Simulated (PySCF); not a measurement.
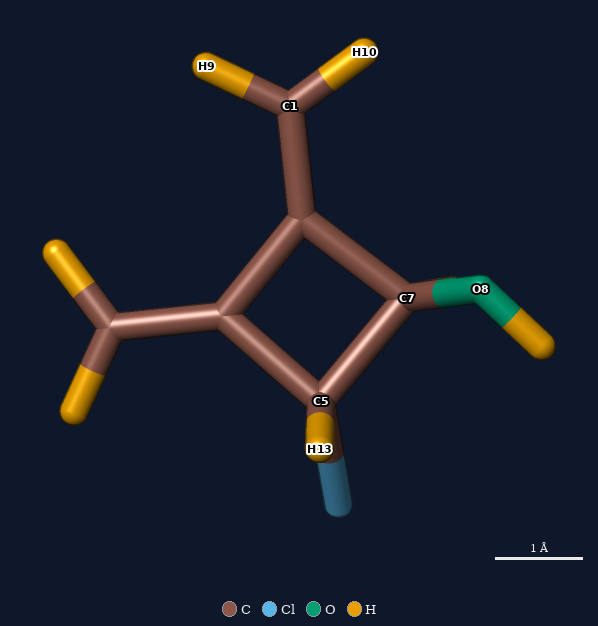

The input geometry (stick view, seen at a tilt; atoms are numbered from 1 in the order of the input). Bond lengths as drawn: C–C 1.32 to 1.55 Å, C–Cl 1.78 Å, C–H 1.08 to 1.10 Å, C–O 1.39 Å and H–O 0.96 Å.

NMR shielding calculation of C6H7ClO

System: C6H7ClO.
Method: GIAO WP04/pcSseg-1 NMR shielding, non-relativistic, IEF-PCM benzene (PySCF 2.14.0).

The geometry comes from this level: GFN2-xTB. Figures and captions count atoms from 1; the log counts them from 0 in places.

Input file
```
{"job": {"xc": "WP04", "basis": "pcSseg-1", "solvent": "benzene", "kind": "nmr", "pop": false}, "charge": 0, "multiplicity": 1}
C      2.037642    -0.140700    -0.585628
C      0.747806    -0.100174    -0.300162
C     -0.166072     0.899573     0.255800
C     -0.121962     2.203780     0.471056
C     -1.246042    -0.138059     0.434102
Cl    -2.830030     0.236721    -0.278427
C     -0.356824    -1.141140    -0.352296
O     -0.056362    -2.349773     0.275818
H      2.669936     0.719045    -0.444675
H      2.497601    -1.040269    -0.955583
H     -0.970382     2.736316     0.865769
H      0.760483     2.777691     0.248238
H     -1.411707    -0.436376     1.470152
H     -0.728803    -1.294585    -1.374982
H     -0.829697    -2.924060     0.248906
```

The first line tells a small driver script what to run in PySCF; the rest is the geometry in Å.

Hardware: 1 CPU thread, shared host.

Command:
```bash
OMP_NUM_THREADS=1 python <driver script> task.json out
```

Output
```
coarse grid: 13568 points
cycle   1  E = -779.3289427018  dE =  1.134e+00  |g| = 1.004e+00  |ddm| = 3.998e+00
cycle   2  E = -779.1216845808  dE =  2.073e-01  |g| = 1.447e+00  |ddm| = 2.326e+00
cycle   3  E = -779.5069713114  dE = -3.853e-01  |g| = 2.158e-01  |ddm| = 1.728e+00
cycle   4  E = -779.5161462017  dE = -9.175e-03  |g| = 6.082e-02  |ddm| = 2.400e-01
cycle   5  E = -779.5165989814  dE = -4.528e-04  |g| = 4.729e-02  |ddm| = 9.640e-02
cycle   6  E = -779.5171355972  dE = -5.366e-04  |g| = 5.313e-03  |ddm| = 3.823e-02
cycle   7  E = -779.5171419801  dE = -6.383e-06  |g| = 1.826e-03  |ddm| = 7.126e-03
final grid: 127808 points
cycle   8  E = -779.5992770562  dE = -6.728e-05  |g| = 9.754e-03  |ddm| = 5.235e-02
cycle   9  E = -779.5992582240  dE =  1.883e-05  |g| = 1.353e-02  |ddm| = 2.115e-02
cycle  10  E = -779.5992998071  dE = -4.158e-05  |g| = 1.848e-03  |ddm| = 1.316e-02
cycle  11  E = -779.5993004778  dE = -6.707e-07  |g| = 4.117e-04  |ddm| = 1.750e-03
cycle  12  E = -779.5993005005  dE = -2.277e-08  |g| = 2.686e-04  |ddm| = 4.845e-04
cycle  13  E = -779.5993005184  dE = -1.781e-08  |g| = 4.666e-05  |ddm| = 2.543e-04
cycle  14  E = -779.5993005188  dE = -4.509e-10  |g| = 1.057e-05  |ddm| = 6.286e-05
```

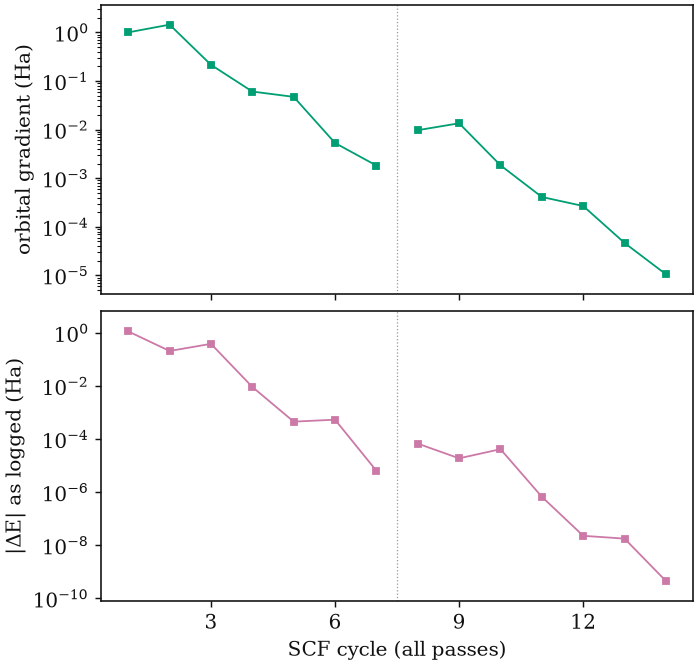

Convergence of the self-consistent field: orbital gradient and size of the energy change against the SCF cycle. The dotted line marks the change from a coarse to the final integration grid. The first 7 cycles use a coarse grid, the final grid takes over at cycle 8, and the field converges after 14 cycles in all.

```
converged SCF energy = -779.5993005188

GIAO shielding tensors (ppm)
atom      isotropic    diamagn.    paramagn.     s11        s22        s33       span
  0 C       59.314     256.551    -197.237    -46.903     60.868    163.978    210.881
  1 C       22.837     257.830    -234.993    -83.231     29.250    122.490    205.720
  2 C       21.914     258.604    -236.690    -83.952     24.793    124.900    208.851
  3 C       57.974     256.423    -198.449    -49.740     60.010    163.652    213.391
  4 C      102.950     250.895    -147.946     79.489    106.104    123.255     43.766
  5 Cl     756.327    1151.104    -394.778    552.513    641.101   1075.367    522.853
  6 C       87.845     247.903    -160.058     64.443     88.760    110.332     45.889
  7 O      264.471     389.651    -125.180    229.052    259.861    304.499     75.448
  8 H       26.270      31.245      -4.975     23.831     25.116     29.863      6.031
  9 H       26.475      30.072      -3.596     23.563     25.236     30.627      7.064
 10 H       26.487      29.998      -3.511     23.274     25.199     30.988      7.714
 11 H       26.228      31.316      -5.088     23.868     25.104     29.711      5.843
 12 H       27.479      29.842      -2.363     23.938     27.053     31.445      7.507
 13 H       27.182      30.315      -3.133     24.432     27.748     29.366      4.934
 14 H       29.839      30.044      -0.204     21.269     27.324     40.924     19.655
```

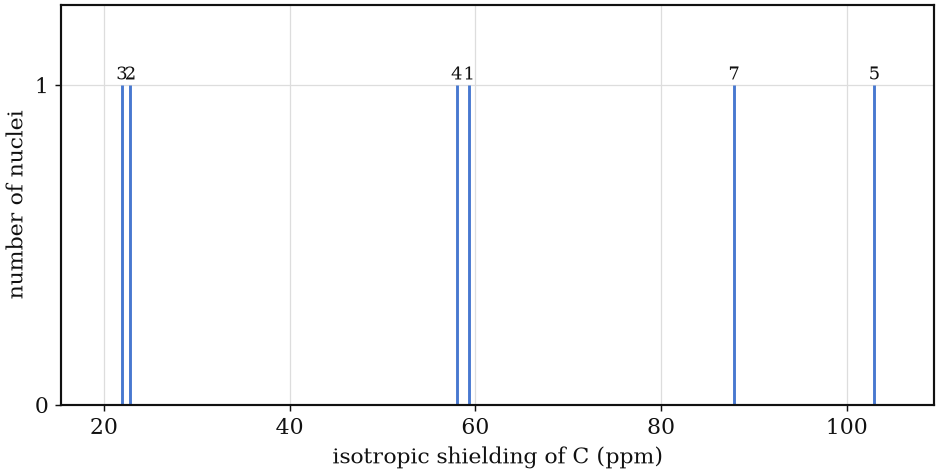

Isotropic shieldings of the carbon nuclei in this fixed geometry, labelled by atom number; shielding grows to the right, so chemical shift grows to the left. The least shielded is C3 (21.9 ppm), the most shielded C5 (102.9 ppm).

Results in brief

| quantity | value |
| --- | --- |
| outcome | converged |
| total energy | −779.599301 hartree |
| HOMO | −8.10 eV |
| LUMO | −3.60 eV |
| dipole moment | 0.76 D |
| isotropic shielding, C | 21.9 to 102.9 ppm |
| isotropic shielding, Cl | 756.3 ppm |
| isotropic shielding, O | 264.5 ppm |
| isotropic shielding, H | 26.2 to 29.8 ppm |
| wall time | 18 s |
| peak memory | 0.89 GiB |

Hardware: one thread of Arm Neoverse V2. The machine was shared with other jobs.
